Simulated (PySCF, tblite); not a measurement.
# C₆H₁₄BP: geometry, infrared bands and NMR shifts

Wanted: the infrared bands and NMR shifts of C₆H₁₄BP (`[BH3-][P+]1(C(C)(C)C)C=C1`), by calculation.

Programs: tblite 0.8.0 and PySCF 2.14.0, with density-fitted response routines of our own. Each step states its level of theory. These are calculated values for one molecule in the gas phase, unless marked as measured. Atoms count from 0, in the outputs and in this text.

## 1. The molecule as given

22 atoms, charge 0, multiplicity 1; geometry from: force field or distance geometry start.

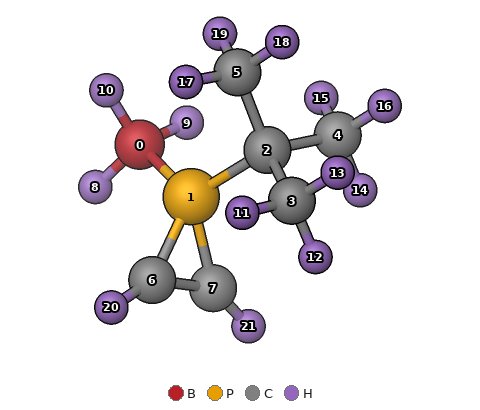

The starting geometry (boron red, phosphorus amber, carbon grey, hydrogen purple), atoms numbered.

## 2. Optimising the geometry with GFN2-xTB

The job: settings as JSON, then the geometry in Å.

```
{"job": {"kind": "relax", "xc": "GFN2-xTB", "basis": "xTB"}, "charge": 0, "multiplicity": 1}
B      2.023600     0.803600     1.340300
P      1.001100    -0.269800     0.147300
C     -0.704100     0.173700    -0.297200
C     -1.234400    -0.756100    -1.410100
C     -1.609700     0.062800     0.951200
C     -0.729200     1.624300    -0.819400
C      1.814500    -1.460500    -0.733900
C      1.191200    -1.909800     0.524300
H      3.075400     0.292100     1.551000
H      1.418100     0.927100     2.371300
H      2.180700     1.876600     0.849100
H     -0.592400    -0.706000    -2.302900
H     -1.250200    -1.815200    -1.037000
H     -2.265200    -0.487400    -1.697100
H     -1.609400    -0.967500     1.335900
H     -1.250100     0.741400     1.761100
H     -2.655100     0.346300     0.701600
H     -0.063100     1.721900    -1.703400
H     -1.752900     1.931300    -1.104900
H     -0.362500     2.326800    -0.024700
H      2.388300    -1.708700    -1.607900
H      0.975100    -2.727300     1.204500
```

The run is started by

```
OMP_NUM_THREADS=1 python probes_run.py task.json out
```

One launch serves the whole session: the jobs run in the order shown.

The program printed:

```text
step      E/eV     max force
  0    -642.26447    5.871
  1    -643.11103    1.695
  2    -643.26255    2.147
  3    -643.33829    0.936
  4    -643.37944    0.551
  5    -643.44096    0.670
  6    -643.46033    0.611
  7    -643.48365    0.327
  8    -643.49725    0.284
  9    -643.51325    0.462
 10    -643.52257    0.414
 11    -643.52747    0.167
 12    -643.52904    0.115
 13    -643.53015    0.121
 14    -643.53181    0.178
 15    -643.53395    0.165
 16    -643.53605    0.086
 17    -643.53757    0.073
 18    -643.53875    0.092
 19    -643.53986    0.095
 20    -643.54106    0.099
 21    -643.54231    0.077
 22    -643.54353    0.089
 23    -643.54464    0.108
 24    -643.54554    0.074
 25    -643.54616    0.052
 26    -643.54656    0.045
 27    -643.54691    0.063
 28    -643.54725    0.053
 29    -643.54754    0.045
 30    -643.54781    0.043
 31    -643.54814    0.060
 32    -643.54860    0.083
 33    -643.54910    0.076
 34    -643.54943    0.039
 35    -643.54957    0.018
 36    -643.54965    0.025
 37    -643.54974    0.036
 38    -643.54986    0.042
 39    -643.55001    0.040
 40    -643.55018    0.028
 41    -643.55032    0.028
 42    -643.55044    0.031
 43    -643.55058    0.037
 44    -643.55076    0.042
 45    -643.55099    0.044
 46    -643.55123    0.038
 47    -643.55140    0.024
 48    -643.55154    0.029
 49    -643.55171    0.033
 50    -643.55196    0.037
 51    -643.55224    0.033
 52    -643.55246    0.029
 53    -643.55261    0.026
 54    -643.55277    0.030
 55    -643.55293    0.031
 56    -643.55307    0.026
 57    -643.55316    0.019
 58    -643.55321    0.019
 59    -643.55329    0.024
 60    -643.55339    0.025
 61    -643.55352    0.026
 62    -643.55363    0.021
 63    -643.55370    0.018
 64    -643.55375    0.013
 65    -643.55378    0.012
 66    -643.55381    0.012
 67    -643.55384    0.009
```

Along the way: (not every step is listed)

| step | energy from step 0 (eV) | largest force (eV/Å) |
| --- | --- | --- |
| 0 | 0.0000 | 5.8712 |
| 1 | -0.8466 | 1.6951 |
| 2 | -0.9981 | 2.1465 |
| 3 | -1.0738 | 0.9361 |
| 4 | -1.1150 | 0.5508 |
| 5 | -1.1765 | 0.6697 |
| 6 | -1.1959 | 0.6106 |
| 7 | -1.2192 | 0.3272 |
| 8 | -1.2328 | 0.2842 |
| 13 | -1.2657 | 0.1213 |
| 18 | -1.2743 | 0.0915 |
| 23 | -1.2802 | 0.1078 |
| 28 | -1.2828 | 0.0530 |
| 33 | -1.2846 | 0.0755 |
| 38 | -1.2854 | 0.0421 |
| 43 | -1.2861 | 0.0366 |
| 48 | -1.2871 | 0.0289 |
| 53 | -1.2881 | 0.0258 |
| 58 | -1.2887 | 0.0190 |
| 62 | -1.2892 | 0.0213 |
| 63 | -1.2892 | 0.0177 |
| 64 | -1.2893 | 0.0133 |
| 65 | -1.2893 | 0.0120 |
| 66 | -1.2893 | 0.0116 |
| 67 | -1.2894 | 0.0094 |

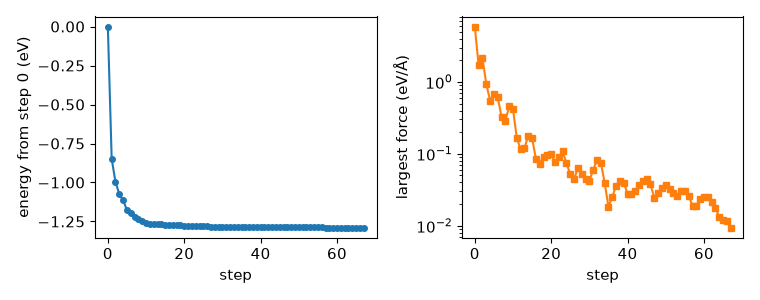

Energy and force, step by step.

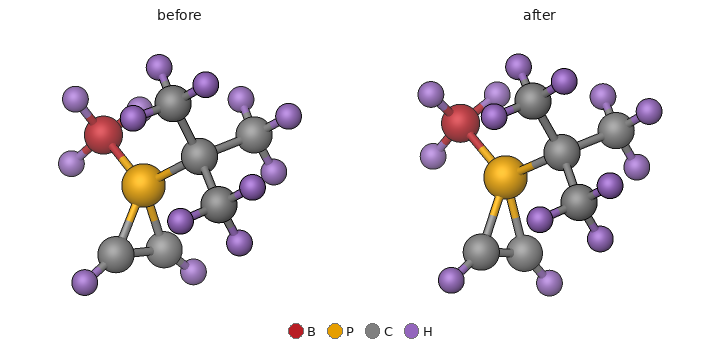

Before and after, at one scale.

Close pairs (by a distance rule), those that changed most:

| bond | before (Å) | after (Å) | change (Å) |
| --- | --- | --- | --- |
| C6–C7 | 1.474 | 1.321 | -0.153 |
| P1–C6 | 1.690 | 1.818 | +0.128 |
| P1–C7 | 1.693 | 1.815 | +0.122 |
| P1–C2 | 1.817 | 1.890 | +0.073 |
| B0–P1 | 1.903 | 1.950 | +0.047 |
| C3–H12 | 1.123 | 1.088 | -0.035 |
| C5–H19 | 1.122 | 1.089 | -0.033 |
| C4–H15 | 1.116 | 1.089 | -0.027 |

The end geometry stands in the next job.

## 3. Vibrational analysis with GFN2-xTB

The job: settings as JSON, then the geometry in Å.

```
{"job": {"kind": "ir", "xc": "GFN2-xTB", "basis": "xTB"}, "charge": 0, "multiplicity": 1}
B      2.071315     0.988176     1.433540
P      1.004316    -0.218054     0.333505
C     -0.744378     0.165826    -0.273279
C     -1.200910    -0.791073    -1.365777
C     -1.656114     0.073562     0.948943
C     -0.700755     1.600489    -0.795213
C      1.702082    -1.504838    -0.744794
C      1.177211    -2.025012     0.350102
H      3.053018     0.350992     1.642898
H      1.405687     1.198622     2.396851
H      2.247329     1.953817     0.762842
H     -0.518447    -0.763739    -2.213781
H     -1.247847    -1.813442    -0.995615
H     -2.192782    -0.506478    -1.714359
H     -1.685935    -0.947290     1.328288
H     -1.289603     0.723889     1.742259
H     -2.671101     0.377207     0.694989
H     -0.046278     1.669732    -1.663496
H     -1.696386     1.936150    -1.083512
H     -0.317560     2.268323    -0.025161
H      2.246734    -1.765167    -1.627660
H      1.049996    -2.952307     0.867580
```

The program printed:

```text
mode    cm-1     km/mol
  1      13.3      2.21
  2      88.0      0.58
  3     121.0      3.36
  4     146.4      1.94
  5     182.0      0.61
  6     197.9      0.52
  7     200.0      0.13
  8     236.6      0.09
  9     248.0      0.35
 10     268.2      1.07
 11     292.4      0.13
 12     322.5      4.10
 13     387.9      1.19
 14     390.8      0.57
 15     479.3      4.69
 16     620.3      8.99
 17     659.0     12.08
 18     692.3     77.83
 19     735.1      1.00
 20     753.6     28.82
 21     763.1      5.18
 22     797.4     70.60
 23     848.2     14.30
 24     912.7      7.72
 25     959.6      0.01
 26     964.5      0.98
 27     965.7      0.94
 28     968.3     23.17
 29    1022.0      0.56
 30    1023.9      6.56
 31    1071.7    219.05
 32    1194.1     26.02
 33    1196.2     24.57
 34    1212.4     26.32
 35    1229.6      8.08
 36    1239.0      4.30
 37    1400.2      6.95
 38    1401.1      6.73
 39    1421.3      1.62
 40    1480.2      0.02
 41    1484.2      0.27
 42    1485.9      0.79
 43    1495.2      4.49
 44    1496.5      3.87
 45    1502.9      7.37
 46    1628.1     23.50
 47    2449.7    164.47
 48    2461.9    179.94
 49    2462.0    129.82
 50    3005.1      3.33
 51    3008.0     13.60
 52    3010.1     11.21
 53    3011.5     28.65
 54    3014.3     87.16
 55    3018.2     10.43
 56    3020.2     51.67
 57    3023.6      8.48
 58    3027.5     32.93
 59    3128.3      6.15
 60    3145.0     11.68
```

The strongest bands and the atoms that carry them (share of the mass-weighted mode):

| cm⁻¹ | km/mol | atoms |
| --- | --- | --- |
| 692 | 77.8 | H20 36 %, H21 33 % |
| 797 | 70.6 | P1 44 %, C6 13 %, C7 13 % |
| 1072 | 219.1 | H9 29 %, H8 29 %, H10 28 %, B0 14 % |
| 2450 | 164.5 | H9 79 %, H10 13 % |
| 2462 | 179.9 | H8 70 %, H10 17 % |
| 2462 | 129.8 | H10 63 %, H8 23 %, H9 12 % |
| 3014 | 87.2 | H13 35 %, H11 16 %, H18 13 %, H16 12 % |
| 3020 | 51.7 | H11 37 %, H15 16 %, H14 12 %, H17 11 % |

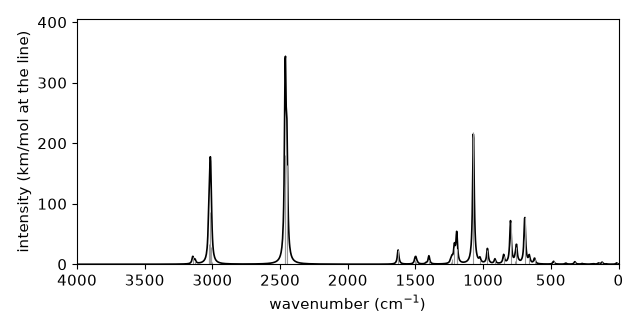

The infrared spectrum from these modes, unscaled. Lines are broadened to a width of 14 cm⁻¹ (Lorentzian).

## 4. NMR shieldings: PBE0/pcSseg-1

The job, as its differences from that of step 3:

```diff
@@ -1,2 +1,2 @@
-{"job": {"kind": "ir", "xc": "GFN2-xTB", "basis": "xTB"}, "charge": 0, "multiplicity": 1}
+{"job": {"kind": "nmr", "xc": "PBE0", "basis": "pcSseg-1"}, "charge": 0, "multiplicity": 1}
 B      2.071315     0.988176     1.433540
```

With the program's defaults for keys left out, this is: GIAO PBE0/pcSseg-1 NMR shielding, non-relativistic, gas phase.

The program printed:

```text
coarse grid: 17912 points
cycle   1  E = -602.5446655086  dE =  8.468e-01  |g| = 5.195e-01  |ddm| = 4.059e+00
cycle   2  E = -602.5528602116  dE = -8.195e-03  |g| = 5.047e-01  |ddm| = 1.167e+00
cycle   3  E = -602.6268013163  dE = -7.394e-02  |g| = 4.464e-02  |ddm| = 5.594e-01
cycle   4  E = -602.6271989390  dE = -3.976e-04  |g| = 2.101e-02  |ddm| = 7.826e-02
cycle   5  E = -602.6273139208  dE = -1.150e-04  |g| = 6.291e-03  |ddm| = 3.191e-02
cycle   6  E = -602.6273240554  dE = -1.013e-05  |g| = 1.892e-03  |ddm| = 8.977e-03
cycle   7  E = -602.6273249205  dE = -8.650e-07  |g| = 4.956e-04  |ddm| = 2.345e-03
final grid: 165592 points
cycle   8  E = -602.6775073912  dE = -6.180e-05  |g| = 9.975e-03  |ddm| = 4.303e-02
cycle   9  E = -602.6775004832  dE =  6.908e-06  |g| = 1.138e-02  |ddm| = 1.941e-02
cycle  10  E = -602.6775335293  dE = -3.305e-05  |g| = 1.268e-03  |ddm| = 1.085e-02
cycle  11  E = -602.6775339593  dE = -4.299e-07  |g| = 3.317e-04  |ddm| = 1.652e-03
cycle  12  E = -602.6775339803  dE = -2.107e-08  |g| = 1.690e-04  |ddm| = 3.884e-04
cycle  13  E = -602.6775339877  dE = -7.412e-09  |g| = 3.341e-05  |ddm| = 1.853e-04
cycle  14  E = -602.6775339880  dE = -2.622e-10  |g| = 8.397e-06  |ddm| = 3.742e-05
converged SCF energy = -602.6775339880

GIAO shielding tensors (ppm)
atom      isotropic    diamagn.    paramagn.     s11        s22        s33       span
  0 B      148.021     189.206     -41.185    132.987    145.740    165.337     32.350
  1 P      438.852     966.401    -527.549    180.130    203.553    932.872    752.742
  2 C      147.653     251.361    -103.708    131.759    142.459    168.740     36.981
  3 C      154.287     248.106     -93.819    142.771    147.330    172.759     29.988
  4 C      159.731     249.137     -89.405    141.505    151.338    186.352     44.848
  5 C      158.887     249.070     -90.183    145.219    148.323    183.118     37.899
  6 C       39.735     263.378    -223.643   -106.233     41.711    183.727    289.960
  7 C       42.555     263.130    -220.574   -102.155     43.787    186.034    288.188
  8 H       31.473      28.928       2.544     27.240     29.287     37.891     10.651
  9 H       30.292      29.159       1.133     26.778     29.389     34.708      7.930
 10 H       30.293      29.091       1.202     26.746     29.435     34.698      7.953
 11 H       31.319      32.235      -0.916     26.914     29.559     37.485     10.571
 12 H       31.247      32.245      -0.998     26.864     29.937     36.941     10.077
 13 H       30.787      31.249      -0.463     26.843     28.211     37.306     10.464
 14 H       30.743      32.188      -1.446     26.243     29.050     36.934     10.691
 15 H       29.958      31.449      -1.491     25.612     28.847     35.416      9.804
 16 H       30.751      31.367      -0.617     26.683     28.056     37.512     10.829
 17 H       30.546      31.798      -1.252     26.560     28.254     36.824     10.265
 18 H       30.654      31.352      -0.698     26.747     27.919     37.295     10.548
 19 H       29.879      31.369      -1.490     25.388     29.211     35.038      9.650
 20 H       22.864      33.619     -10.755     19.934     23.833     24.824      4.890
 21 H       22.967      33.625     -10.658     20.233     23.947     24.721      4.489
```

Wall time 60 s (1 thread of Arm Neoverse V1, shared host); peak memory 1 GiB.

Shifts follow as δ = σ(reference) − σ, with reference shieldings (ppm) from runs at the same level and on the same kind of geometry: 1H TMS 31.72, 13C TMS 186.9, 31P H3PO4 318.4, 11B BF3·OEt2 100.1. The references are single molecules in the gas phase, so shifts against H2O, NH3, PH3, H3PO4 or CFCl3 are not on the usual liquid scales and can be off by tens of ppm. Atoms listed in one row are averaged.

| atoms | environment | σ (ppm) | δ (ppm) | δ scaled to CDCl3 |
| --- | --- | --- | --- | --- |
| C6, C7 | alkene CH | 41.1 | 145.8 | 140.4 |
| C2 | fully substituted sp3 carbon bonded to P | 147.7 | 39.3 | 36.4 |
| C3, C4, C5 | methyl carbon | 157.6 | 29.3 | 26.7 |
| H20, H21 | hydrogen on an alkene CH | 22.92 | 8.80 | 8.40 |
| H11, H12, H13, H14, H15 and 4 more | hydrogen on a methyl carbon | 30.65 | 1.06 | 1.11 |
| H8, H9, H10 | hydrogen on a boron bonded to P | 30.69 | 1.03 | – |
| B0 | boron bonded to P, 3 H | 148.0 | -48.0 | – |
| P1 | phosphorus bonded to 3 C, B, in a 3-membered ring | 438.9 | -120.5 | – |

The scaled column applies a straight-line fit of computed shieldings to shifts measured in CDCl3 (root-mean-square error 0.16 ppm for H, 1.9 ppm for C).

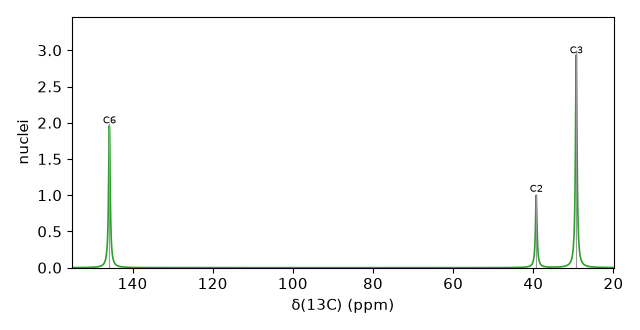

13C lines at the computed shifts, without couplings. Lines are broadened to a width of 0.47 ppm (Lorentzian).

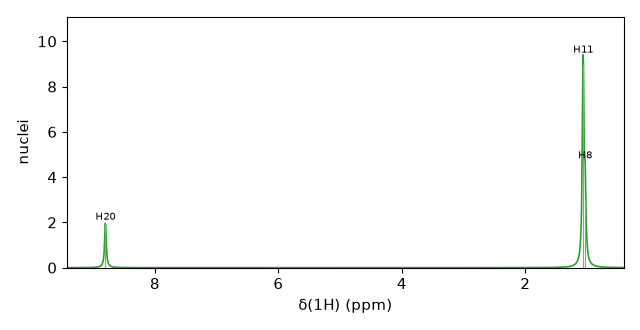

1H lines at the computed shifts, without couplings. Lines are broadened to a width of 0.03 ppm (Lorentzian).

Charges from the same density, by scheme (e):

| atoms | Mulliken | IAO | Hirshfeld | ESP fit |
| --- | --- | --- | --- | --- |
| B0 | -0.16 | -0.66 | -0.15 | -0.26 |
| P1 | 0.48 | 0.94 | 0.35 | 0.26 |
| C2 | -0.76 | -0.12 | -0.01 | 0.54 |
| C3, C4, C5 | -0.15 | -0.42 | -0.12 | -0.55 |
| C6, C7 | -0.19 | -0.31 | -0.06 | -0.20 |

Mulliken charges:

B0 -0.16; P1 0.48; C2 -0.76; C3 -0.13; C4 -0.16; C5 -0.16; C6 -0.19; C7 -0.18; H8 -0.02; H9 -0.03; H10 -0.03; H11 0.12; H12 0.12; H13 0.12; H14 0.12; H15 0.14; H16 0.12; H17 0.12; H18 0.12; H19 0.15; H20 0.11; H21 0.11

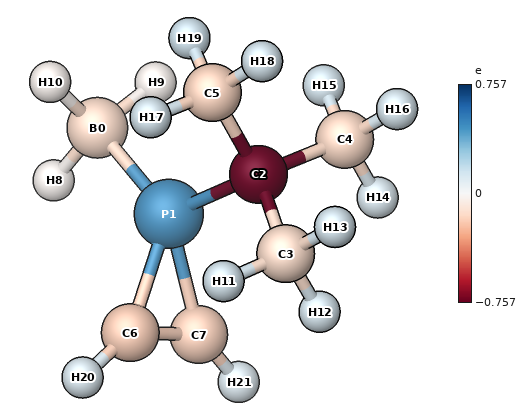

Mulliken charges, as colours on the atoms.

Mayer bond orders: B0–P1 0.80, P1–C2 0.84, C2–C3 1.01, C2–C4 1.00, C2–C5 1.00, P1–C6 0.95, C6–C7 1.65, C7–P1 0.94.

Ring of atoms P1, C6, C7: NICS(0) -21.9, NICS(1) -8.5, NICS(1)zz -18.2 ppm (means of both faces).

In rings of three or four atoms NICS is ruled by the nearby σ bonds, so it says little on aromaticity.

The fields below are evaluated on a grid from the run's orbitals.

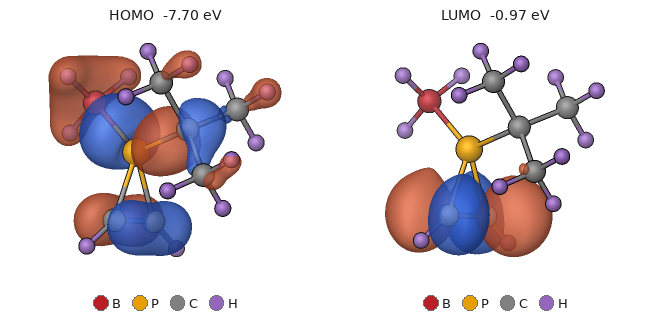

Frontier orbitals at PBE0/pcSseg-1; each surface holds 70 % of the orbital's density, blue and red mark the sign.

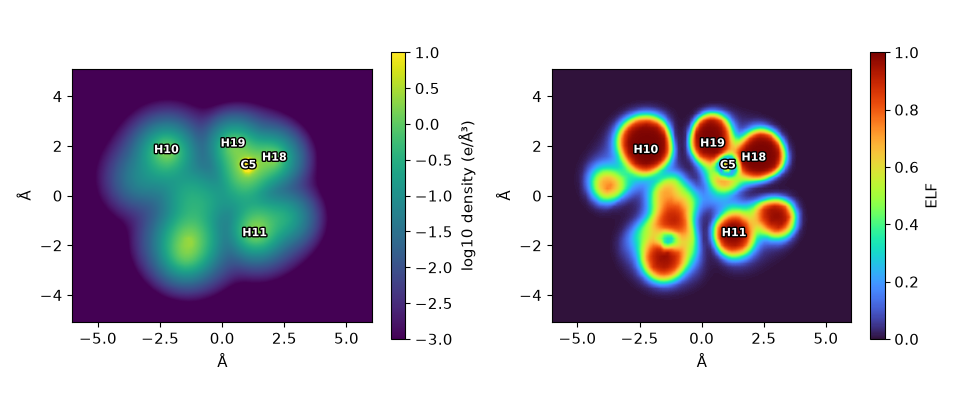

Density (left) and ELF (right) in a plane through or near 5 of the atoms.

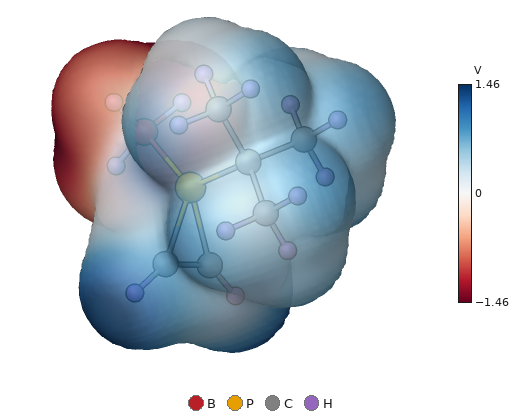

The potential that a unit positive charge feels on the 0.002 e/bohr³ surface, from -1.45 to 1.46 V.

## 5. Outcome

| quantity | value |
| --- | --- |
| strongest single infrared mode (GFN2-xTB) | 1072 cm⁻¹, 219 km/mol |
| zero-point energy (GFN2-xTB) | 112.9 kcal/mol |
| 13C shifts against TMS (PBE0/pcSseg-1, means over atoms taken as alike) | 145.8, 39.3, 29.3 ppm |
| 1H shifts against TMS (PBE0/pcSseg-1, means over atoms taken as alike) | 8.80, 1.06, 1.03 ppm |
| 11B shifts against BF3·OEt2 (PBE0/pcSseg-1) | -48.0 ppm |
| 31P shifts against H3PO4 (PBE0/pcSseg-1) | -120.5 ppm |
| surface potential, least and greatest | -1.45 V and 1.46 V |

In words: The optimisation took 67 steps and gained 1.289 eV; among the close pairs (by a distance rule), C6–C7 changed most, from 1.474 to 1.321 Å. No mode is imaginary among the 60: a minimum at this level. The strongest single mode, at 1072 cm⁻¹, moves mainly H9, H8 and H10. Unscaled tight-binding wavenumbers are off by several per cent, some by more. Its intensities can rank the bands wrongly. The most deshielded carbon is C6, C7 (mean) (alkene CH), at 145.8 ppm: the olefinic region. At PBE0/pcSseg-1: The largest span, 753 ppm, is at P1, where the paramagnetic term is -528 ppm. At PBE0/pcSseg-1, counted by nearest atom on the grid, the HOMO lies on P1 20 %; C2 16 %, the LUMO on C6, C7 about 33 % each; H20, H21 about 10 % each.
